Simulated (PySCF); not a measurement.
Geometry relaxation of BSi3H10O4 (charge −1) (part 1 of 2)

System: BSi3H10O4, charge −1, SMILES O[B-](O[SiH3])(O[SiH3])O[SiH3].
Method: PBE0-D3(BJ)/def2-SVP geometry optimisation, gas phase (PySCF 2.14.0).

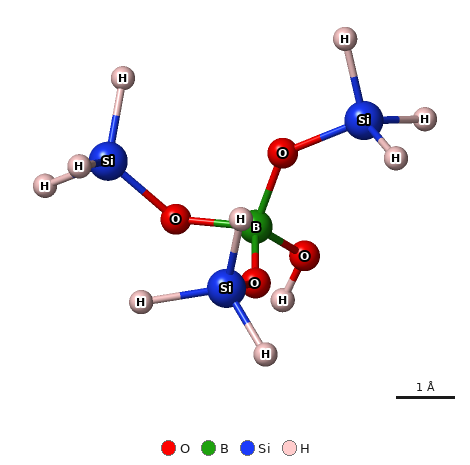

*The input geometry (ball-and-stick view, seen at a tilt).*

Bond lengths as drawn: B–O 1.44 to 1.46 Å, H–O 0.92 Å, H–Si 1.44 to 1.49 Å and O–Si 1.58 to 1.60 Å.

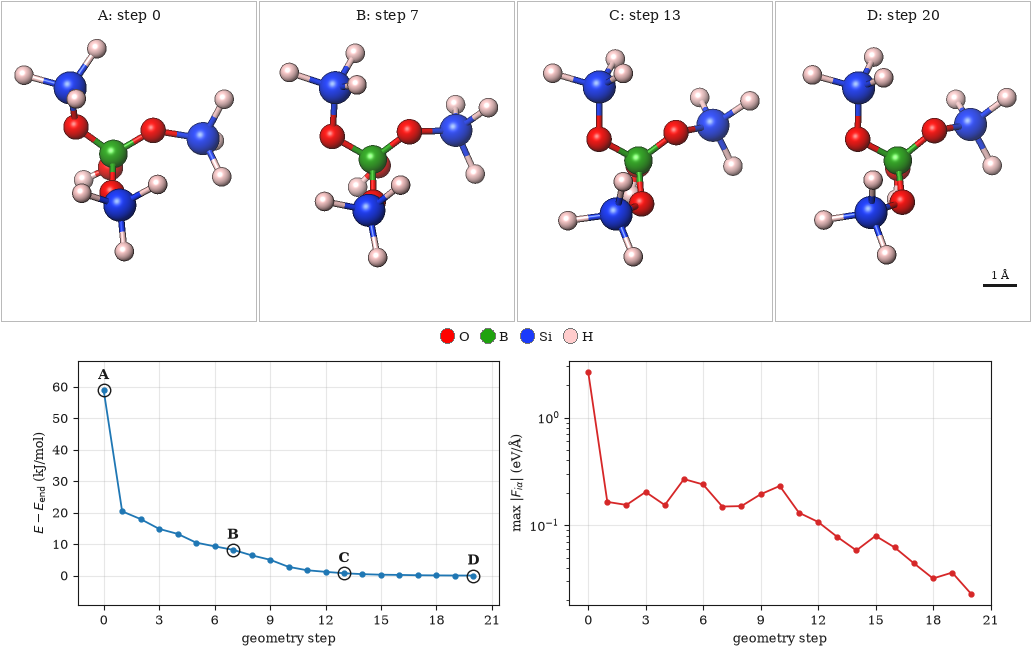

*Frames of the relaxation (ball-and-stick view, seen at a tilt) above the curves, on which the letters mark them (steps are counted from 0).*

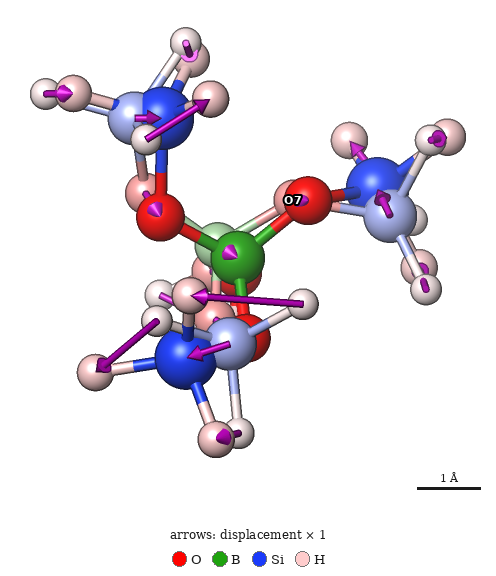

*Start (faint) and end (solid) with the displacements as pink arrows, at true length (ball-and-stick view, seen at a tilt). The two geometries are laid on each other by the best rigid fit.*

The energy falls by 58.9 kJ/mol in 20 geometry steps. The largest force component goes from 2.7 to 0.023 eV/Å. The largest move after the best rigid fit is that of H10, 1.89 Å. Largest moves by element: H 1.89 Å, O 0.74 Å, Si 0.74 Å, B 0.59 Å. Among the contacts that change: Si4–H11 1.436 → 1.509 Å, O7–Si8 1.587 → 1.645 Å, O5–Si6 1.585 → 1.641 Å, Si8–H18 1.455 → 1.502 Å. Among the angles that change: B2–O7–Si8 134.9° → 116.1°, B2–O3–Si4 138.1° → 119.6°, B2–O5–Si6 132.3° → 120.0°. (Atoms are counted from 1 in the order of the input.)

The input that produced these results follows, with the program's output.

## The input
```
{"job": {"xc": "PBE0", "basis": "def2-SVP", "d3": "d3bj", "grid": 2, "kind": "geom", "shake": 0.01}, "charge": -1, "multiplicity": 1}
O     -0.151904    -0.540036    -2.300509
B     -0.152875    -0.385843    -0.869800
O      1.144670    -0.815805    -0.369130
Si     1.969320    -0.765965     1.006055
O     -1.167558    -1.250265    -0.271413
Si    -2.060039    -1.102987     1.029829
O     -0.385375     0.985353    -0.488206
Si     0.225176     2.386570    -0.914537
H     -0.086583    -1.435981    -2.503057
H      1.904084     0.508347     1.752267
H      3.327170    -1.060513     0.644748
H      1.506828    -1.805891     1.973986
H     -2.897000    -2.331252     0.984679
H     -2.989915     0.049404     1.057969
H     -1.322404    -1.085233     2.310501
H      0.020599     2.756969    -2.318865
H     -0.544312     3.342466    -0.073356
H      1.641344     2.556304    -0.625246
```

The first line tells a small driver script what to run in PySCF; the rest is the geometry in Å.

Command:
```bash
OMP_NUM_THREADS=1 python <driver script> task.json out
```

## Output
```
step   0  E = -1199.30676058  max force = 0.052003
step   1  E = -1199.32142984  max force = 0.003203
step   2  E = -1199.32236717  max force = 0.003001
step   3  E = -1199.32355205  max force = 0.003959
step   4  E = -1199.32415618  max force = 0.002993
step   5  E = -1199.32521336  max force = 0.005218
step   6  E = -1199.32566381  max force = 0.004648
step   7  E = -1199.32608714  max force = 0.002900
step   8  E = -1199.32675244  max force = 0.002927
step   9  E = -1199.32728874  max force = 0.003768
step  10  E = -1199.32814864  max force = 0.004505
step  11  E = -1199.32855881  max force = 0.002542
step  12  E = -1199.32875217  max force = 0.002086
step  13  E = -1199.32892084  max force = 0.001516
step  14  E = -1199.32903145  max force = 0.001134
step  15  E = -1199.32909906  max force = 0.001548
step  16  E = -1199.32912562  max force = 0.001208
step  17  E = -1199.32916483  max force = 0.000862
step  18  E = -1199.32918291  max force = 0.000622
step  19  E = -1199.32919701  max force = 0.000705
step  20  E = -1199.32920260  max force = 0.000445
optimisation converged
```

## Trajectory as extended XYZ (Å, eV, eV/Å), 21 frames, from step=0 to step=20
```
18
Properties=species:S:1:pos:R:3:forces:R:3 step=0 energy=-32634.79922
O    -0.1519   -0.5400   -2.3005   -0.3899   2.6741   0.2136
B    -0.1529   -0.3858   -0.8698    0.1654  -0.5735  -0.6899
O     1.1447   -0.8158   -0.3691    0.5565  -0.0829  -0.1264
Si    1.9693   -0.7660    1.0061   -1.1512  -0.2595   0.0404
O    -1.1676   -1.2503   -0.2714    0.5461  -0.1034  -0.9908
Si   -2.0600   -1.1030    1.0298   -0.7288  -0.2342   0.2886
O    -0.3854    0.9853   -0.4882   -0.7649  -0.9303   0.4625
Si    0.2252    2.3866   -0.9145   -0.5701   0.6139   0.1792
H    -0.0866   -1.4360   -2.5031    0.1912  -2.3036  -0.4022
H     1.9041    0.5083    1.7523    0.0946   0.4788   0.2281
H     3.3272   -1.0605    0.6448    1.4217  -0.1962   0.0026
H     1.5068   -1.8059    1.9740    0.0787  -0.1934   0.2845
H    -2.8970   -2.3312    0.9847   -0.3899  -0.2526   0.4132
H    -2.9899    0.0494    1.0580   -0.2758   0.3643   0.0683
H    -1.3224   -1.0852    2.3105    0.2350   0.0279   0.4942
H     0.0206    2.7570   -2.3189   -0.0413   0.2351  -0.6791
H    -0.5443    3.3425   -0.0734    0.0644   0.5791   0.0501
H     1.6413    2.5563   -0.6252    0.9581   0.1565   0.1629
18
Properties=species:S:1:pos:R:3:forces:R:3 step=1 energy=-32635.19839
O    -0.1841   -0.3809   -2.3316    0.0190   0.0074  -0.0091
B    -0.1452   -0.4013   -0.9014   -0.0960   0.1480   0.1647
O     1.1994   -0.8394   -0.4273   -0.0289  -0.0065  -0.1022
Si    2.0038   -0.8273    0.9771   -0.1192   0.0985   0.1444
O    -1.1628   -1.3254   -0.3476    0.0584  -0.1488  -0.0536
Si   -2.0986   -1.1598    0.9680   -0.0261   0.1012   0.1321
O    -0.4438    0.9526   -0.3862    0.0012  -0.0522   0.1530
Si    0.1613    2.3943   -0.8279    0.0323   0.0976  -0.0689
H    -0.0786   -1.2895   -2.6202    0.0344  -0.0577  -0.0538
H     1.9526    0.4814    1.7257   -0.0448  -0.0464  -0.0168
H     3.4643   -1.0825    0.7480    0.0938  -0.0432  -0.0916
H     1.5839   -1.8895    1.9648   -0.0336   0.0233  -0.0464
H    -2.9822   -2.3786    1.1245    0.0911   0.0562  -0.0788
H    -3.0445    0.0121    0.9590    0.0179  -0.0409  -0.0260
H    -1.3347   -1.0739    2.2686   -0.0149   0.0320  -0.0558
H    -0.0506    2.7709   -2.2691   -0.0166  -0.0309   0.0157
H    -0.4954    3.4949   -0.0291   -0.0035  -0.1170  -0.0027
H     1.6357    2.5495   -0.5707    0.0354  -0.0204  -0.0042
18
Properties=species:S:1:pos:R:3:forces:R:3 step=2 energy=-32635.22390
O    -0.1798   -0.3736   -2.3262   -0.0411   0.0356  -0.0174
B    -0.1368   -0.4028   -0.8946    0.0032   0.0201   0.1543
O     1.2095   -0.8363   -0.4355    0.0935  -0.0162  -0.1387
Si    1.9963   -0.8433    0.9776   -0.0444   0.0119   0.0676
O    -1.1352   -1.3386   -0.3345    0.0343  -0.1503  -0.1218
Si   -2.0896   -1.1257    0.9597   -0.0155   0.1159   0.0768
O    -0.4295    0.9399   -0.3542   -0.0768  -0.0620   0.0823
Si    0.1580    2.3825   -0.8142    0.0435   0.0775  -0.0663
H    -0.0579   -1.2772   -2.6278    0.0280   0.0118   0.0061
H     1.9074    0.4401    1.7601   -0.0083  -0.0081  -0.0016
H     3.4651   -1.0772    0.7413    0.0077  -0.0067  -0.0173
H     1.5725   -1.9384    1.9232   -0.0095   0.0001   0.0059
H    -2.9022   -2.3775    1.1713    0.0094  -0.0104  -0.0109
H    -3.0948   -0.0125    0.8552   -0.0139  -0.0025  -0.0087
H    -1.3494   -0.9104    2.2553   -0.0046   0.0212  -0.0158
H    -0.1365    2.7711   -2.2364   -0.0039  -0.0075   0.0057
H    -0.4628    3.4560    0.0387   -0.0012  -0.0146   0.0134
H     1.6462    2.5315   -0.6342   -0.0003  -0.0159  -0.0136
18
Properties=species:S:1:pos:R:3:forces:R:3 step=3 energy=-32635.25614
O    -0.1684   -0.3329   -2.2860   -0.0696   0.0488  -0.0450
B    -0.0933   -0.4149   -0.8556    0.1158  -0.1245   0.0714
O     1.2697   -0.8373   -0.4499    0.1296   0.0124  -0.2036
Si    2.0149   -0.9112    0.9833    0.0481  -0.1005  -0.0073
O    -1.0556   -1.3807   -0.2953    0.0581  -0.1614  -0.1338
Si   -2.0846   -1.0314    0.9114    0.0021   0.1477   0.0519
O    -0.3904    0.8983   -0.2560   -0.1362   0.0112   0.0220
Si    0.1145    2.3530   -0.7795    0.0599  -0.0056  -0.0850
H     0.0009   -1.2142   -2.6303    0.0242   0.0633   0.0418
H     1.8458    0.3037    1.8505    0.0421   0.0414   0.0178
H     3.4996   -1.0844    0.7489   -0.0986   0.0208   0.0811
H     1.5934   -2.0845    1.8285    0.0275  -0.0205   0.0520
H    -2.7469   -2.3171    1.3141   -0.0868  -0.0718   0.0728
H    -3.2044   -0.0946    0.5581   -0.0517   0.0252  -0.0073
H    -1.4403   -0.4817    2.1531   -0.0181  -0.0310   0.0465
H    -0.4096    2.7557   -2.1278   -0.0060   0.0417   0.0009
H    -0.3785    3.3808    0.1950    0.0056   0.1019   0.0248
H     1.6138    2.5013   -0.8379   -0.0460   0.0009  -0.0010
18
Properties=species:S:1:pos:R:3:forces:R:3 step=4 energy=-32635.27258
O    -0.1523   -0.2992   -2.2576   -0.0634   0.0253  -0.0296
B    -0.0610   -0.4158   -0.8289    0.1008  -0.1158  -0.0014
O     1.3107   -0.8371   -0.4509    0.0745   0.0453  -0.1539
Si    2.0294   -0.9540    0.9954    0.0357  -0.0973   0.0112
O    -1.0134   -1.3970   -0.2751    0.0798  -0.0696  -0.0364
Si   -2.0786   -0.9968    0.8896   -0.0427   0.0805   0.0054
O    -0.3668    0.8884   -0.2093   -0.0918   0.0054   0.0283
Si    0.0765    2.3474   -0.7829    0.0463  -0.0368  -0.0834
H     0.0480   -1.1634   -2.6271    0.0291   0.0552   0.0258
H     1.8438    0.2353    1.8944    0.0368   0.0364   0.0103
H     3.5174   -1.1171    0.7844   -0.0812   0.0142   0.0639
H     1.5977   -2.1515    1.8018    0.0227  -0.0114   0.0311
H    -2.7309   -2.2743    1.3412   -0.0707  -0.0455   0.0591
H    -3.2105   -0.1083    0.4533   -0.0212   0.0238  -0.0030
H    -1.4865   -0.3730    2.1205   -0.0078  -0.0382   0.0446
H    -0.5791    2.7484   -2.0727   -0.0147   0.0402   0.0066
H    -0.3250    3.3746    0.2353    0.0055   0.0834   0.0147
H     1.5611    2.5012   -0.9865   -0.0376   0.0050   0.0067
18
Properties=species:S:1:pos:R:3:forces:R:3 step=5 energy=-32635.30134
O    -0.0640   -0.1626   -2.1369   -0.0592  -0.1282   0.0005
B     0.0844   -0.3952   -0.7208    0.0017  -0.0360  -0.1675
O     1.4798   -0.8100   -0.4305   -0.1712   0.0759   0.0487
Si    2.0846   -1.1127    1.0513   -0.0491  -0.0632   0.1074
O    -0.8419   -1.4206   -0.1865    0.0327   0.2683   0.2523
Si   -2.0305   -0.8851    0.8180   -0.1305  -0.1690  -0.1574
O    -0.2529    0.8832   -0.0476    0.0451   0.0163   0.0744
Si   -0.1110    2.3203   -0.8246    0.1149  -0.0456  -0.0630
H     0.2598   -0.9417   -2.5943    0.0466   0.0253  -0.0557
H     1.8782   -0.0107    2.0540   -0.0049   0.0007  -0.0289
H     3.5720   -1.2985    0.9433    0.0584  -0.0029  -0.0334
H     1.5770   -2.3714    1.7093    0.0034   0.0328  -0.0472
H    -2.7776   -2.1126    1.2989    0.0447   0.0407  -0.0379
H    -3.0945   -0.0438    0.1577    0.0801   0.0108   0.0323
H    -1.6091   -0.1804    2.0708    0.0386  -0.0341   0.0396
H    -1.2233    2.6624   -1.7735   -0.0375  -0.0306   0.0169
H    -0.1262    3.4116    0.2159   -0.0216  -0.0232  -0.0072
H     1.1759    2.4756   -1.5795    0.0079   0.0620   0.0261
18
Properties=species:S:1:pos:R:3:forces:R:3 step=6 energy=-32635.31360
O    -0.0872   -0.1966   -2.1753   -0.0144  -0.0566   0.0175
B     0.0461   -0.3926   -0.7533   -0.0750  -0.0006  -0.1162
O     1.4333   -0.8121   -0.4335   -0.0940   0.0625   0.0323
Si    2.0620   -1.0746    1.0451   -0.0518  -0.0054   0.0640
O    -0.8919   -1.4042   -0.2142    0.0243   0.1576   0.2390
Si   -2.0420   -0.9362    0.8595   -0.1001  -0.1029  -0.1892
O    -0.2870    0.8995   -0.1048    0.1031   0.0001   0.0989
Si   -0.0542    2.3432   -0.8432   -0.0454  -0.0519  -0.0247
H     0.2206   -0.9947   -2.6101    0.0524   0.0067  -0.0351
H     1.8660    0.0536    2.0211   -0.0117  -0.0110  -0.0233
H     3.5495   -1.2543    0.9224    0.0471  -0.0110  -0.0361
H     1.5718   -2.3189    1.7408   -0.0134   0.0197  -0.0360
H    -2.8188   -2.1774    1.2455    0.0487   0.0430  -0.0253
H    -3.0853    0.0060    0.3166    0.0521  -0.0092   0.0341
H    -1.5592   -0.3711    2.1636    0.0549   0.0030  -0.0052
H    -1.0473    2.6825   -1.9183   -0.0039  -0.0075   0.0119
H    -0.2095    3.4279    0.1936    0.0025  -0.0397  -0.0083
H     1.3139    2.5276   -1.4307    0.0246   0.0032   0.0018
18
Properties=species:S:1:pos:R:3:forces:R:3 step=7 energy=-32635.32512
O    -0.0748   -0.1840   -2.1559   -0.0423  -0.0251   0.0239
B     0.0697   -0.3818   -0.7341   -0.0373  -0.0246  -0.0679
O     1.4568   -0.7983   -0.4257   -0.0255   0.0421   0.0123
Si    2.0646   -1.1069    1.0537   -0.0351  -0.0107   0.0232
O    -0.8583   -1.3934   -0.1827   -0.0228   0.1033   0.1491
Si   -2.0362   -0.9123    0.8522   -0.0128  -0.0791  -0.0794
O    -0.2583    0.9074   -0.0770    0.0899   0.0115   0.0261
Si   -0.0825    2.3386   -0.8558   -0.0618  -0.0242  -0.0091
H     0.2709   -0.9602   -2.6016    0.0515   0.0149  -0.0067
H     1.8584   -0.0060    2.0572   -0.0070  -0.0084  -0.0105
H     3.5542   -1.2878    0.9398    0.0245  -0.0052  -0.0212
H     1.5598   -2.3695    1.7011   -0.0043   0.0080  -0.0161
H    -2.8244   -2.1471    1.2279    0.0177   0.0242  -0.0230
H    -3.0558    0.0364    0.2837    0.0188   0.0013   0.0124
H    -1.5702   -0.3460    2.1633    0.0143   0.0006  -0.0092
H    -1.1423    2.6434   -1.8760    0.0101  -0.0047  -0.0014
H    -0.2003    3.4369    0.1711    0.0037  -0.0217  -0.0028
H     1.2494    2.5382   -1.5165    0.0187  -0.0022   0.0003
18
Properties=species:S:1:pos:R:3:forces:R:3 step=8 energy=-32635.34323
O    -0.0272   -0.1194   -2.0505   -0.1505  -0.0719  -0.0451
B     0.1703   -0.3219   -0.6329    0.0424   0.0470   0.0481
O     1.5632   -0.7269   -0.3817    0.0527  -0.0359   0.0399
Si    2.0996   -1.2420    1.0723    0.0142  -0.0199  -0.0636
O    -0.7268   -1.3308   -0.0326   -0.0351   0.0398  -0.0405
Si   -2.0170   -0.8208    0.8391    0.0819  -0.0920   0.1091
O    -0.1417    0.9726    0.0247    0.0261   0.0234  -0.0584
Si   -0.2111    2.3170   -0.9165    0.0005   0.0348   0.0196
H     0.4650   -0.7867   -2.5327    0.0494   0.0226   0.0209
H     1.8590   -0.2769    2.1974   -0.0123  -0.0057   0.0195
H     3.5943   -1.4201    0.9835   -0.0143   0.0079   0.0091
H     1.5603   -2.5726    1.5129    0.0180  -0.0234   0.0158
H    -2.8591   -2.0409    1.1185   -0.0383  -0.0073  -0.0017
H    -2.9366    0.1495    0.1599   -0.0193   0.0264  -0.0295
H    -1.6837   -0.2712    2.1989   -0.0304   0.0248  -0.0301
H    -1.4743    2.4615   -1.7163    0.0202  -0.0109  -0.0371
H    -0.2087    3.5047    0.0139   -0.0163   0.0077   0.0153
H     0.9551    2.5327   -1.8333    0.0111   0.0328   0.0087
```

Time and hardware: the PBE0-D3(BJ)/def2-SVP geometry optimisation behind this (18 atoms in its input) took 7.6 min of wall time on one thread of Arm Neoverse V1, with a peak memory of 0.86 GiB. The host was shared, so the time is rough.
